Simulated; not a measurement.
# CH₈O₂SSi: molecular dynamics (part 1 of 5)

System: CH₈O₂SSi.
Method: RKS PBE0/def2-SVP.

It belongs to a series of runs on one base structure; here: dynamics from the highest image of the converged band. Figures and captions count atoms from 1; the log counts them from 0 in places.

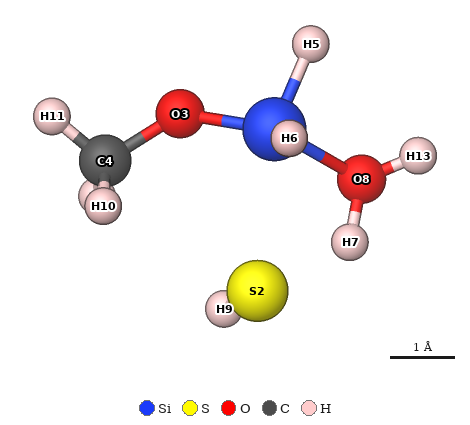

*The starting structure (ball-and-stick view, seen at a tilt; atoms are numbered from 1 in the order of the input).*

Bond lengths as drawn: C–H 1.10 Å, C–O 1.40 Å, H–O 0.97 to 1.07 Å, H–S 1.35 Å, H–Si 1.49 to 1.50 Å and O–Si 1.65 to 1.87 Å.

Results in brief

```tsv
quantity	value
outcome	finished
mean temperature over the second half	86 K
trajectory	200 steps, 100 fs
ensemble	nve
temperature in the input	100.0 K
time step	0.5 fs
potential energy (last step)	−23952.2855 eV
mean-field energy (last step)	−23952.2855 eV
largest force (length of the vector) (last step)	1.328 eV/Å
hardware	2 threads of Arm Neoverse V1, 24 GiB of memory available, shared host
wall time	12 min (CPU time 23 min)
peak memory	0.28 GiB
```

So short a trajectory is not equilibrated.

The input
```yaml
crystal:
  periodic: [false, false, false]
  atoms:
    - { symbol: Si, position_ang: [-0.220152, 0.968712, 0.411794] }
    - { symbol: S, position_ang: [1.896526, -0.472229, 0.109204] }
    - { symbol: O, position_ang: [-1.265208, -0.279263, 0.145127] }
    - { symbol: C, position_ang: [-1.141, -1.669373, 0.273993] }
    - { symbol: H, position_ang: [-1.211113, 2.084949, 0.247448] }
    - { symbol: H, position_ang: [0.408935, 1.243092, 1.736074] }
    - { symbol: H, position_ang: [1.658255, 1.098448, -0.808769] }
    - { symbol: O, position_ang: [0.791447, 1.705408, -0.977478] }
    - { symbol: H, position_ang: [1.574711, -1.185256, -0.994023] }
    - { symbol: H, position_ang: [-0.310006, -1.962135, 0.935286] }
    - { symbol: H, position_ang: [-2.084454, -2.063288, 0.683323] }
    - { symbol: H, position_ang: [-0.975473, -2.138058, -0.711023] }
    - { symbol: H, position_ang: [0.87743, 2.668993, -1.050855] }
basis:
  gaussian: { orbitals: def2-SVP }
hamiltonian:
  xc: pbe0
md:
  timestep: 0.5
  n_steps: 200
  ensemble: nve
  temperature: 100.0
  initial_velocities: maxwell_boltzmann
  seed: 10565
```

Run as:
```bash
dft run input.yaml --threads 2 --pin off --max-ram 3072MiB --backend cpu --events-out ev --progress --plain --runs-dir out
```

Output
```
Engine: dft, aarch64-unknown-linux-gnu
Functional definition: PBE0
  parameter a = 0.25
  parameter kappa = 0.804
  parameter beta = 0.06672455060314922
  exchange = (1 - a)*pbe_x(kappa = kappa, mu = beta*pi^2/3) + a*exact_x
  correlation = pbe_c(beta = beta)
1228 factors; integrals over basis functions are off by at most 4.2e-4 eV
mean field evaluation 1: about -23946.7259 eV, gradient 5.4e1 eV
mean field evaluation 2: about -23940.7295 eV, gradient 7.9e1 eV
mean field evaluation 4: about -23952.2243 eV, gradient 2.9e0 eV
mean field evaluation 8: about -23952.2595 eV, gradient 5.5e-2 eV
mean field -23952.25951716 eV, -880.2293018311 hartree, gradient 4.1e-5 eV, S^2 0.000000; 0 other end points of the search recorded, 0 dependent functions left out
the calculation of the forces begins
reference -23952.25954452 eV, -880.2293028363 hartree; 30, 30 occupied and 88, 88 virtual orbitals, 1228 factors
md step     0: t =     0.00 fs  T =   100.0 K  F+E_penalty+E_count = -23952.25951716 eV  E_kin = 0.142186 eV  conserved = -23952.11733116 eV  (26 SCF iters)
these checks for a lower state are left out or cut short: starts, cluster_reference, orbital_swaps, neighbouring_geometries, increment
1228 factors; integrals over basis functions are off by at most 4.2e-4 eV
mean field evaluation 16: about -23952.2364 eV, gradient 7.4e-1 eV
mean field -23952.25644976 eV, -880.2291891060 hartree, gradient 7.4e-6 eV, S^2 0.000000; 0 other end points of the search recorded, 0 dependent functions left out
the calculation of the forces begins
reference -23952.25647710 eV, -880.2291901110 hartree; 30, 30 occupied and 88, 88 virtual orbitals, 1228 factors
md step     1: t =     0.50 fs  T =    97.9 K  F+E_penalty+E_count = -23952.25644976 eV  E_kin = 0.139151 eV  conserved = -23952.11729894 eV  (30 SCF iters)
[... from here on the SCF iterations and repeated set-up lines of each step are left out, up to the last step ...]
md step     2: t =     1.00 fs  T =    91.9 K  F+E_penalty+E_count = -23952.24782737 eV  E_kin = 0.130654 eV  conserved = -23952.11717289 eV  (31 SCF iters)
md step     3: t =     1.50 fs  T =    83.5 K  F+E_penalty+E_count = -23952.23568758 eV  E_kin = 0.118701 eV  conserved = -23952.11698627 eV  (31 SCF iters)
md step     4: t =     2.00 fs  T =    74.7 K  F+E_penalty+E_count = -23952.22298344 eV  E_kin = 0.106184 eV  conserved = -23952.11679982 eV  (25 SCF iters)
md step     5: t =     2.50 fs  T =    67.5 K  F+E_penalty+E_count = -23952.21264235 eV  E_kin = 0.095964 eV  conserved = -23952.11667792 eV  (24 SCF iters)
md step     6: t =     3.00 fs  T =    63.2 K  F+E_penalty+E_count = -23952.20657626 eV  E_kin = 0.089916 eV  conserved = -23952.11666013 eV  (24 SCF iters)
md step     7: t =     3.50 fs  T =    62.1 K  F+E_penalty+E_count = -23952.20507525 eV  E_kin = 0.088332 eV  conserved = -23952.11674339 eV  (23 SCF iters)
md step     8: t =     4.00 fs  T =    63.3 K  F+E_penalty+E_count = -23952.20685124 eV  E_kin = 0.089965 eV  conserved = -23952.11688579 eV  (23 SCF iters)
md step     9: t =     4.50 fs  T =    65.2 K  F+E_penalty+E_count = -23952.20967221 eV  E_kin = 0.092643 eV  conserved = -23952.11702967 eV  (23 SCF iters)
md step    10: t =     5.00 fs  T =    66.2 K  F+E_penalty+E_count = -23952.21125180 eV  E_kin = 0.094125 eV  conserved = -23952.11712662 eV  (25 SCF iters)
md step    11: t =     5.50 fs  T =    65.3 K  F+E_penalty+E_count = -23952.21001077 eV  E_kin = 0.092858 eV  conserved = -23952.11715232 eV  (25 SCF iters)
md step    12: t =     6.00 fs  T =    62.1 K  F+E_penalty+E_count = -23952.20547195 eV  E_kin = 0.088363 eV  conserved = -23952.11710909 eV  (31 SCF iters)
md step    13: t =     6.50 fs  T =    57.1 K  F+E_penalty+E_count = -23952.19824763 eV  E_kin = 0.081230 eV  conserved = -23952.11701748 eV  (25 SCF iters)
md step    14: t =     7.00 fs  T =    51.2 K  F+E_penalty+E_count = -23952.18972664 eV  E_kin = 0.072819 eV  conserved = -23952.11690723 eV  (24 SCF iters)
md step    15: t =     7.50 fs  T =    45.6 K  F+E_penalty+E_count = -23952.18161082 eV  E_kin = 0.064803 eV  conserved = -23952.11680807 eV  (25 SCF iters)
md step    16: t =     8.00 fs  T =    41.3 K  F+E_penalty+E_count = -23952.17544182 eV  E_kin = 0.058698 eV  conserved = -23952.11674354 eV  (25 SCF iters)
md step    17: t =     8.50 fs  T =    39.0 K  F+E_penalty+E_count = -23952.17222057 eV  E_kin = 0.055492 eV  conserved = -23952.11672825 eV  (24 SCF iters)
md step    18: t =     9.00 fs  T =    39.0 K  F+E_penalty+E_count = -23952.17217952 eV  E_kin = 0.055415 eV  conserved = -23952.11676446 eV  (23 SCF iters)
md step    19: t =     9.50 fs  T =    40.7 K  F+E_penalty+E_count = -23952.17474566 eV  E_kin = 0.057903 eV  conserved = -23952.11684248 eV  (24 SCF iters)
md step    20: t =    10.00 fs  T =    43.4 K  F+E_penalty+E_count = -23952.17869941 eV  E_kin = 0.061758 eV  conserved = -23952.11694139 eV  (26 SCF iters)
md step    21: t =    10.50 fs  T =    46.1 K  F+E_penalty+E_count = -23952.18251178 eV  E_kin = 0.065479 eV  conserved = -23952.11703231 eV  (25 SCF iters)
md step    22: t =    11.00 fs  T =    47.6 K  F+E_penalty+E_count = -23952.18480121 eV  E_kin = 0.067716 eV  conserved = -23952.11708528 eV  (25 SCF iters)
md step    23: t =    11.50 fs  T =    47.6 K  F+E_penalty+E_count = -23952.18479725 eV  E_kin = 0.067718 eV  conserved = -23952.11707960 eV  (24 SCF iters)
md step    24: t =    12.00 fs  T =    46.2 K  F+E_penalty+E_count = -23952.18264808 eV  E_kin = 0.065633 eV  conserved = -23952.11701501 eV  (23 SCF iters)
md step    25: t =    12.50 fs  T =    43.9 K  F+E_penalty+E_count = -23952.17940732 eV  E_kin = 0.062491 eV  conserved = -23952.11691664 eV  (24 SCF iters)
md step    26: t =    13.00 fs  T =    42.1 K  F+E_penalty+E_count = -23952.17663379 eV  E_kin = 0.059806 eV  conserved = -23952.11682753 eV  (24 SCF iters)
md step    27: t =    13.50 fs  T =    41.5 K  F+E_penalty+E_count = -23952.17572745 eV  E_kin = 0.058939 eV  conserved = -23952.11678887 eV  (24 SCF iters)
md step    28: t =    14.00 fs  T =    42.5 K  F+E_penalty+E_count = -23952.17730279 eV  E_kin = 0.060485 eV  conserved = -23952.11681784 eV  (24 SCF iters)
md step    29: t =    14.50 fs  T =    45.0 K  F+E_penalty+E_count = -23952.18092207 eV  E_kin = 0.064022 eV  conserved = -23952.11690008 eV  (24 SCF iters)
md step    30: t =    15.00 fs  T =    48.0 K  F+E_penalty+E_count = -23952.18531367 eV  E_kin = 0.068315 eV  conserved = -23952.11699856 eV  (24 SCF iters)
md step    31: t =    15.50 fs  T =    50.5 K  F+E_penalty+E_count = -23952.18893541 eV  E_kin = 0.071861 eV  conserved = -23952.11707398 eV  (25 SCF iters)
md step    32: t =    16.00 fs  T =    51.7 K  F+E_penalty+E_count = -23952.19058478 eV  E_kin = 0.073483 eV  conserved = -23952.11710168 eV  (25 SCF iters)
md step    33: t =    16.50 fs  T =    51.1 K  F+E_penalty+E_count = -23952.18979958 eV  E_kin = 0.072724 eV  conserved = -23952.11707530 eV  (25 SCF iters)
md step    34: t =    17.00 fs  T =    49.2 K  F+E_penalty+E_count = -23952.18695749 eV  E_kin = 0.069950 eV  conserved = -23952.11700712 eV  (24 SCF iters)
md step    35: t =    17.50 fs  T =    46.5 K  F+E_penalty+E_count = -23952.18310108 eV  E_kin = 0.066183 eV  conserved = -23952.11691834 eV  (24 SCF iters)
md step    36: t =    18.00 fs  T =    44.1 K  F+E_penalty+E_count = -23952.17960178 eV  E_kin = 0.062767 eV  conserved = -23952.11683444 eV  (25 SCF iters)
md step    37: t =    18.50 fs  T =    42.9 K  F+E_penalty+E_count = -23952.17776337 eV  E_kin = 0.060985 eV  conserved = -23952.11677813 eV  (24 SCF iters)
md step    38: t =    19.00 fs  T =    43.4 K  F+E_penalty+E_count = -23952.17846472 eV  E_kin = 0.061701 eV  conserved = -23952.11676360 eV  (24 SCF iters)
md step    39: t =    19.50 fs  T =    45.8 K  F+E_penalty+E_count = -23952.18192234 eV  E_kin = 0.065126 eV  conserved = -23952.11679588 eV  (24 SCF iters)
md step    40: t =    20.00 fs  T =    49.8 K  F+E_penalty+E_count = -23952.18761801 eV  E_kin = 0.070751 eV  conserved = -23952.11686715 eV  (23 SCF iters)
md step    41: t =    20.50 fs  T =    54.5 K  F+E_penalty+E_count = -23952.19442257 eV  E_kin = 0.077463 eV  conserved = -23952.11695992 eV  (24 SCF iters)
md step    42: t =    21.00 fs  T =    59.0 K  F+E_penalty+E_count = -23952.20088891 eV  E_kin = 0.083842 eV  conserved = -23952.11704705 eV  (27 SCF iters)
md step    43: t =    21.50 fs  T =    62.3 K  F+E_penalty+E_count = -23952.20566854 eV  E_kin = 0.088566 eV  conserved = -23952.11710228 eV  (25 SCF iters)
md step    44: t =    22.00 fs  T =    63.9 K  F+E_penalty+E_count = -23952.20793167 eV  E_kin = 0.090826 eV  conserved = -23952.11710559 eV  (25 SCF iters)
md step    45: t =    22.50 fs  T =    63.7 K  F+E_penalty+E_count = -23952.20766284 eV  E_kin = 0.090608 eV  conserved = -23952.11705480 eV  (25 SCF iters)
md step    46: t =    23.00 fs  T =    62.4 K  F+E_penalty+E_count = -23952.20568019 eV  E_kin = 0.088710 eV  conserved = -23952.11697015 eV  (25 SCF iters)
md step    47: t =    23.50 fs  T =    60.8 K  F+E_penalty+E_count = -23952.20331281 eV  E_kin = 0.086424 eV  conserved = -23952.11688898 eV  (24 SCF iters)
md step    48: t =    24.00 fs  T =    59.8 K  F+E_penalty+E_count = -23952.20182550 eV  E_kin = 0.084977 eV  conserved = -23952.11684868 eV  (24 SCF iters)
md step    49: t =    24.50 fs  T =    59.8 K  F+E_penalty+E_count = -23952.20185082 eV  E_kin = 0.084985 eV  conserved = -23952.11686610 eV  (24 SCF iters)
md step    50: t =    25.00 fs  T =    60.6 K  F+E_penalty+E_count = -23952.20313511 eV  E_kin = 0.086208 eV  conserved = -23952.11692717 eV  (23 SCF iters)
md step    51: t =    25.50 fs  T =    61.7 K  F+E_penalty+E_count = -23952.20474908 eV  E_kin = 0.087754 eV  conserved = -23952.11699548 eV  (24 SCF iters)
md step    52: t =    26.00 fs  T =    62.3 K  F+E_penalty+E_count = -23952.20563638 eV  E_kin = 0.088603 eV  conserved = -23952.11703350 eV  (24 SCF iters)
md step    53: t =    26.50 fs  T =    62.0 K  F+E_penalty+E_count = -23952.20518169 eV  E_kin = 0.088158 eV  conserved = -23952.11702349 eV  (25 SCF iters)
md step    54: t =    27.00 fs  T =    60.9 K  F+E_penalty+E_count = -23952.20349512 eV  E_kin = 0.086522 eV  conserved = -23952.11697307 eV  (25 SCF iters)
md step    55: t =    27.50 fs  T =    59.4 K  F+E_penalty+E_count = -23952.20131121 eV  E_kin = 0.084403 eV  conserved = -23952.11690773 eV  (25 SCF iters)
md step    56: t =    28.00 fs  T =    58.2 K  F+E_penalty+E_count = -23952.19961024 eV  E_kin = 0.082753 eV  conserved = -23952.11685694 eV  (25 SCF iters)
md step    57: t =    28.50 fs  T =    57.9 K  F+E_penalty+E_count = -23952.19917562 eV  E_kin = 0.082336 eV  conserved = -23952.11683986 eV  (25 SCF iters)
md step    58: t =    29.00 fs  T =    58.7 K  F+E_penalty+E_count = -23952.20028745 eV  E_kin = 0.083426 eV  conserved = -23952.11686123 eV  (31 SCF iters)
md step    59: t =    29.50 fs  T =    60.3 K  F+E_penalty+E_count = -23952.20264080 eV  E_kin = 0.085729 eV  conserved = -23952.11691164 eV  (31 SCF iters)
md step    60: t =    30.00 fs  T =    62.2 K  F+E_penalty+E_count = -23952.20547924 eV  E_kin = 0.088506 eV  conserved = -23952.11697358 eV  (31 SCF iters)
md step    61: t =    30.50 fs  T =    63.9 K  F+E_penalty+E_count = -23952.20785798 eV  E_kin = 0.090829 eV  conserved = -23952.11702886 eV  (31 SCF iters)
md step    62: t =    31.00 fs  T =    64.6 K  F+E_penalty+E_count = -23952.20893059 eV  E_kin = 0.091867 eV  conserved = -23952.11706314 eV  (30 SCF iters)
md step    63: t =    31.50 fs  T =    64.1 K  F+E_penalty+E_count = -23952.20817777 eV  E_kin = 0.091109 eV  conserved = -23952.11706883 eV  (26 SCF iters)
md step    64: t =    32.00 fs  T =    62.2 K  F+E_penalty+E_count = -23952.20553563 eV  E_kin = 0.088491 eV  conserved = -23952.11704507 eV  (24 SCF iters)
md step    65: t =    32.50 fs  T =    59.4 K  F+E_penalty+E_count = -23952.20142149 eV  E_kin = 0.084427 eV  conserved = -23952.11699403 eV  (25 SCF iters)
md step    66: t =    33.00 fs  T =    56.1 K  F+E_penalty+E_count = -23952.19668477 eV  E_kin = 0.079761 eV  conserved = -23952.11692383 eV  (25 SCF iters)
md step    67: t =    33.50 fs  T =    53.2 K  F+E_penalty+E_count = -23952.19247410 eV  E_kin = 0.075626 eV  conserved = -23952.11684820 eV  (25 SCF iters)
md step    68: t =    34.00 fs  T =    51.5 K  F+E_penalty+E_count = -23952.19000241 eV  E_kin = 0.073212 eV  conserved = -23952.11679022 eV  (24 SCF iters)
md step    69: t =    34.50 fs  T =    51.6 K  F+E_penalty+E_count = -23952.19018394 eV  E_kin = 0.073409 eV  conserved = -23952.11677520 eV  (24 SCF iters)
md step    70: t =    35.00 fs  T =    53.7 K  F+E_penalty+E_count = -23952.19322846 eV  E_kin = 0.076407 eV  conserved = -23952.11682124 eV  (24 SCF iters)
md step    71: t =    35.50 fs  T =    57.3 K  F+E_penalty+E_count = -23952.19837599 eV  E_kin = 0.081452 eV  conserved = -23952.11692407 eV  (25 SCF iters)
md step    72: t =    36.00 fs  T =    61.1 K  F+E_penalty+E_count = -23952.20398683 eV  E_kin = 0.086935 eV  conserved = -23952.11705213 eV  (31 SCF iters)
md step    73: t =    36.50 fs  T =    63.9 K  F+E_penalty+E_count = -23952.20804304 eV  E_kin = 0.090886 eV  conserved = -23952.11715723 eV  (31 SCF iters)
md step    74: t =    37.00 fs  T =    64.5 K  F+E_penalty+E_count = -23952.20888450 eV  E_kin = 0.091687 eV  conserved = -23952.11719782 eV  (31 SCF iters)
md step    75: t =    37.50 fs  T =    62.4 K  F+E_penalty+E_count = -23952.20585219 eV  E_kin = 0.088696 eV  conserved = -23952.11715601 eV  (31 SCF iters)
md step    76: t =    38.00 fs  T =    58.0 K  F+E_penalty+E_count = -23952.19957030 eV  E_kin = 0.082527 eV  conserved = -23952.11704359 eV  (23 SCF iters)
md step    77: t =    38.50 fs  T =    52.7 K  F+E_penalty+E_count = -23952.19177210 eV  E_kin = 0.074877 eV  conserved = -23952.11689498 eV  (24 SCF iters)
md step    78: t =    39.00 fs  T =    47.8 K  F+E_penalty+E_count = -23952.18476411 eV  E_kin = 0.068009 eV  conserved = -23952.11675517 eV  (24 SCF iters)
md step    79: t =    39.50 fs  T =    45.1 K  F+E_penalty+E_count = -23952.18072492 eV  E_kin = 0.064060 eV  conserved = -23952.11666509 eV  (24 SCF iters)
md step    80: t =    40.00 fs  T =    45.3 K  F+E_penalty+E_count = -23952.18106099 eV  E_kin = 0.064410 eV  conserved = -23952.11665072 eV  (24 SCF iters)
md step    81: t =    40.50 fs  T =    48.7 K  F+E_penalty+E_count = -23952.18599537 eV  E_kin = 0.069278 eV  conserved = -23952.11671706 eV  (24 SCF iters)
md step    82: t =    41.00 fs  T =    54.6 K  F+E_penalty+E_count = -23952.19448716 eV  E_kin = 0.077639 eV  conserved = -23952.11684783 eV  (24 SCF iters)
md step    83: t =    41.50 fs  T =    61.5 K  F+E_penalty+E_count = -23952.20448925 eV  E_kin = 0.087479 eV  conserved = -23952.11700990 eV  (31 SCF iters)
md step    84: t =    42.00 fs  T =    67.7 K  F+E_penalty+E_count = -23952.21347492 eV  E_kin = 0.096314 eV  conserved = -23952.11716076 eV  (27 SCF iters)
md step    85: t =    42.50 fs  T =    71.6 K  F+E_penalty+E_count = -23952.21911220 eV  E_kin = 0.101855 eV  conserved = -23952.11725750 eV  (31 SCF iters)
md step    86: t =    43.00 fs  T =    72.2 K  F+E_penalty+E_count = -23952.21993599 eV  E_kin = 0.102668 eV  conserved = -23952.11726832 eV  (31 SCF iters)
md step    87: t =    43.50 fs  T =    69.4 K  F+E_penalty+E_count = -23952.21584189 eV  E_kin = 0.098659 eV  conserved = -23952.11718296 eV  (30 SCF iters)
md step    88: t =    44.00 fs  T =    64.1 K  F+E_penalty+E_count = -23952.20822551 eV  E_kin = 0.091203 eV  conserved = -23952.11702251 eV  (31 SCF iters)
md step    89: t =    44.50 fs  T =    58.2 K  F+E_penalty+E_count = -23952.19963328 eV  E_kin = 0.082794 eV  conserved = -23952.11683898 eV  (24 SCF iters)
md step    90: t =    45.00 fs  T =    53.6 K  F+E_penalty+E_count = -23952.19294337 eV  E_kin = 0.076244 eV  conserved = -23952.11669983 eV  (24 SCF iters)
md step    91: t =    45.50 fs  T =    51.8 K  F+E_penalty+E_count = -23952.19032457 eV  E_kin = 0.073665 eV  conserved = -23952.11665966 eV  (24 SCF iters)
md step    92: t =    46.00 fs  T =    53.2 K  F+E_penalty+E_count = -23952.19240363 eV  E_kin = 0.075670 eV  conserved = -23952.11673331 eV  (24 SCF iters)
md step    93: t =    46.50 fs  T =    57.1 K  F+E_penalty+E_count = -23952.19804062 eV  E_kin = 0.081153 eV  conserved = -23952.11688785 eV  (24 SCF iters)
md step    94: t =    47.00 fs  T =    61.7 K  F+E_penalty+E_count = -23952.20482813 eV  E_kin = 0.087768 eV  conserved = -23952.11706015 eV  (24 SCF iters)
md step    95: t =    47.50 fs  T =    65.3 K  F+E_penalty+E_count = -23952.21005898 eV  E_kin = 0.092872 eV  conserved = -23952.11718695 eV  (24 SCF iters)
md step    96: t =    48.00 fs  T =    66.4 K  F+E_penalty+E_count = -23952.21170632 eV  E_kin = 0.094476 eV  conserved = -23952.11723050 eV  (30 SCF iters)
md step    97: t =    48.50 fs  T =    64.6 K  F+E_penalty+E_count = -23952.20902833 eV  E_kin = 0.091842 eV  conserved = -23952.11718653 eV  (30 SCF iters)
md step    98: t =    49.00 fs  T =    60.2 K  F+E_penalty+E_count = -23952.20265868 eV  E_kin = 0.085580 eV  conserved = -23952.11707821 eV  (24 SCF iters)
md step    99: t =    49.50 fs  T =    54.4 K  F+E_penalty+E_count = -23952.19427050 eV  E_kin = 0.077331 eV  conserved = -23952.11693990 eV  (24 SCF iters)
md step   100: t =    50.00 fs  T =    48.7 K  F+E_penalty+E_count = -23952.18602648 eV  E_kin = 0.069218 eV  conserved = -23952.11680866 eV  (24 SCF iters)
md step   101: t =    50.50 fs  T =    44.5 K  F+E_penalty+E_count = -23952.17999436 eV  E_kin = 0.063279 eV  conserved = -23952.11671503 eV  (24 SCF iters)
md step   102: t =    51.00 fs  T =    42.9 K  F+E_penalty+E_count = -23952.17765566 eV  E_kin = 0.060977 eV  conserved = -23952.11667881 eV  (24 SCF iters)
md step   103: t =    51.50 fs  T =    44.2 K  F+E_penalty+E_count = -23952.17957108 eV  E_kin = 0.062860 eV  conserved = -23952.11671130 eV  (24 SCF iters)
md step   104: t =    52.00 fs  T =    48.1 K  F+E_penalty+E_count = -23952.18522195 eV  E_kin = 0.068413 eV  conserved = -23952.11680857 eV  (25 SCF iters)
md step   105: t =    52.50 fs  T =    53.5 K  F+E_penalty+E_count = -23952.19308080 eV  E_kin = 0.076130 eV  conserved = -23952.11695084 eV  (26 SCF iters)
md step   106: t =    53.00 fs  T =    59.0 K  F+E_penalty+E_count = -23952.20094159 eV  E_kin = 0.083841 eV  conserved = -23952.11710108 eV  (30 SCF iters)
md step   107: t =    53.50 fs  T =    62.8 K  F+E_penalty+E_count = -23952.20651373 eV  E_kin = 0.089303 eV  conserved = -23952.11721082 eV  (30 SCF iters)
```
